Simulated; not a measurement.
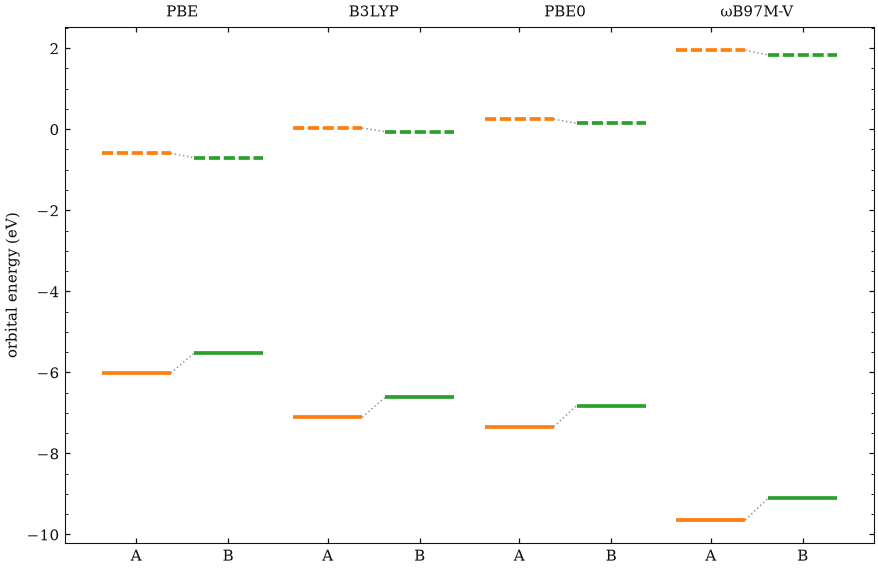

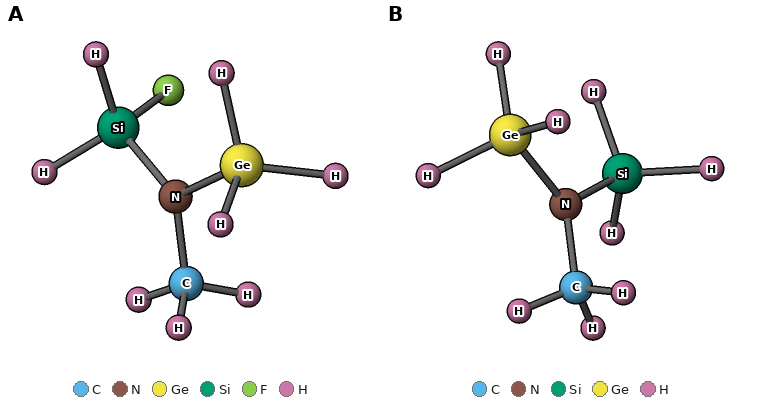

One change: A, CH₈FGeNSi (SMILES C[N]([GeH3])[SiH2]F), becomes B, CH₉GeNSi (SMILES C[N]([SiH3])[GeH3]). F on Si is replaced by H. HOMO (solid) and LUMO (dashed) computed in def2-TZVPP at PBE0-D4/def2-TZVP geometries, both minima by their frequencies, gas phase. Empty levels above zero depend strongly on the basis.

Q: What does the change do to HOMO and LUMO?

A: PBE: the HOMO rises by 0.49 eV, the LUMO falls by 0.11 eV, and the separation goes from 5.43 to 4.83 eV. B3LYP: the HOMO rises by 0.50 eV, the LUMO falls by 0.09 eV, and the separation goes from 7.14 to 6.55 eV. PBE0: the HOMO rises by 0.52 eV, the LUMO falls by 0.10 eV, and the separation goes from 7.59 to 6.97 eV. ωB97M-V: the HOMO rises by 0.54 eV, the LUMO falls by 0.12 eV, and the separation goes from 11.59 to 10.93 eV.

Q: Do the functionals agree on the effect?

A: They agree on the direction for both levels; the HOMO shift lies between 0.49 and 0.54 eV and the LUMO shift between −0.12 and −0.09 eV, while the separations themselves differ by up to 6.2 eV between functionals.

Note: one conformer of each flexible molecule.
